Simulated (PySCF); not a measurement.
C$_{4}$H$_{10}$SeSi (SMILES C[C@H]1C[SiH2]C[Se+]1) (charge +1, doublet)

Input

```
{"job": {"kind": "epr", "basis": "pcH-1"}, "charge": 1, "multiplicity": 2}
C      2.313047     0.101129    -0.268989
C      0.808618     0.100052    -0.441869
C      0.100919    -0.994455     0.354720
Si    -1.775724    -0.646219     0.558165
C     -1.740282     1.216525    -0.121352
Se     0.022396     1.849260     0.148658
H      2.590961     0.221083     0.776486
H      2.718462    -0.846236    -0.618959
H      2.778068     0.896790    -0.848241
H      0.549720     0.030424    -1.503457
H      0.569627    -1.073437     1.339334
H      0.289201    -1.948380    -0.139956
H     -2.635127    -1.385621    -0.359447
H     -2.186446    -0.553118     1.956740
H     -2.460764     1.881861     0.344919
H     -1.950275     1.159287    -1.188162
```

Command:

```sh
OMP_NUM_THREADS=1 python probes_run.py task.json out
```

Geometry: GFN2-xTB.

Method: UKS B3LYP, def2-TZVP-core on Se, pcH-1 on C H Si, non-relativistic, mean-field spin-orbit, GIAO (PySCF).

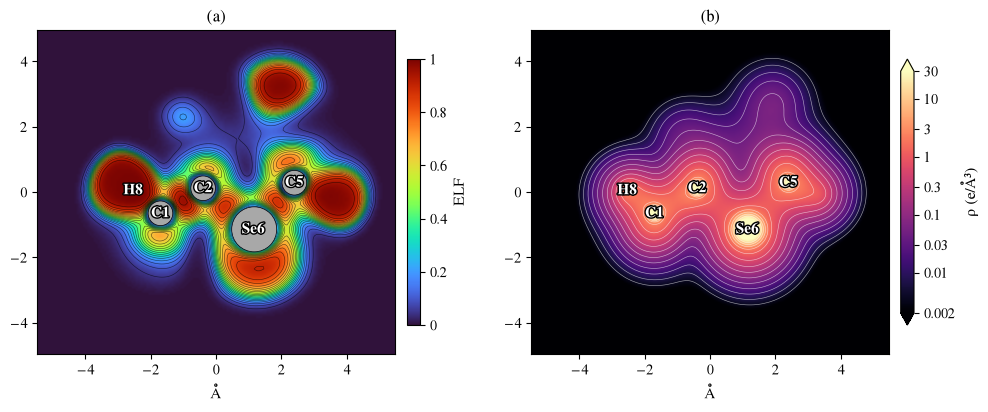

Figure 1. (a) electron localisation function; (b) total electron density on the plane of atoms C2, C1 and H8. Grey discs cover the atomic cores in the ELF map.

### What do the fields say about this system?

The section cuts through C, Se and H sites. C–C (1.51 Å): ρ is about 1.7 e/Å³ halfway; the ELF peaks at about 0.95 between the atoms: a shared electron pair. C–Se (1.89 Å): ρ at the midpoint is about 1.1 e/Å³; the ELF peaks at about 0.90 between the atoms, as expected for a shared electron pair. C–H (1.09 Å): the density is about 2 e/Å³ at the midpoint; the ELF climbs to about 1 towards the hydrogen, as it does in any bond to H; a covalent bond by its length. C–Se (2.01 Å): the density is about 0.97 e/Å³ at the midpoint; the ELF peaks at about 0.90 between the atoms, as expected for a shared electron pair. The ELF also peaks beside Se6, away from the bonds: non-bonding electrons, paired or unpaired.

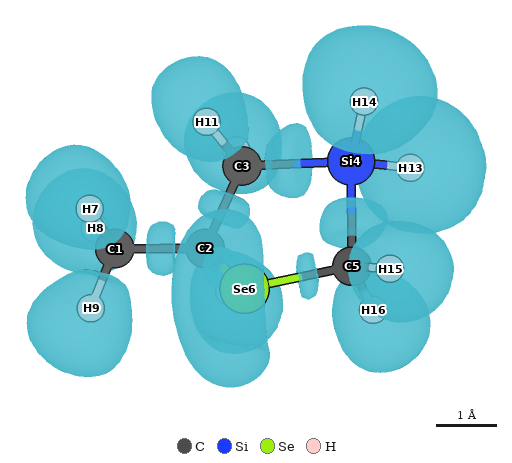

Figure 2. Isosurface of the ELF at 0.8 (cyan), seen at a tilt. Core shells and regions of very low density are left out.

### Identify the bonds, lone pairs and shells in this picture.

The surface consists of two regions between bonded C–C atoms (shared pairs), two regions between bonded C–Se atoms (shared pairs), two regions between bonded C–Si atoms (shared pairs), ten regions around hydrogen nuclei and one lobe on Se, pointing away from the bonds (non-bonding electrons, which may merge into one lobe).

The PySCF run behind this (16 atoms in its input) took 3 min of wall time on one thread of Intel Xeon Platinum 8581C, with a peak memory of 1.3 GiB. The host was shared, so the time is rough.
